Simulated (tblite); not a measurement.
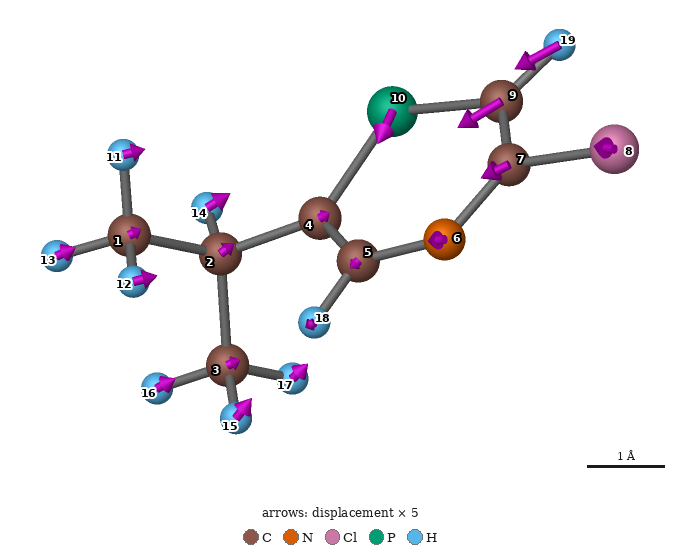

This is a relaxation of C₇H₉ClNP. The starting structure is drawn; purple arrows show the displacements, magnified 5 times. The two geometries are superimposed by the best rigid fit.

The picture is a ball-and-stick view, seen from a free direction.

These are results of GFN2-xTB geometry optimisation, gas phase (tblite), not measurements. 

What happened in the run?

Answer. The energy falls by 12.6 kcal/mol in 29 geometry steps. The largest moves after the best rigid fit, 0.14 Å, are those of C9 and H19. Largest moves by element: C 0.14 Å, H 0.14 Å, P 0.11 Å, Cl 0.08 Å, N 0.06 Å. Among the contacts that change: C4–P10 1.879 → 1.748 Å, C9–P10 1.851 → 1.732 Å, N6–C7 1.358 → 1.312 Å, C5–N6 1.363 → 1.321 Å. Among the angles between lasting bonds that change: C4–C5–N6 131.2° → 127.2°, N6–C5–H18 110.7° → 113.1°, C5–C4–P10 119.6° → 122.0°.
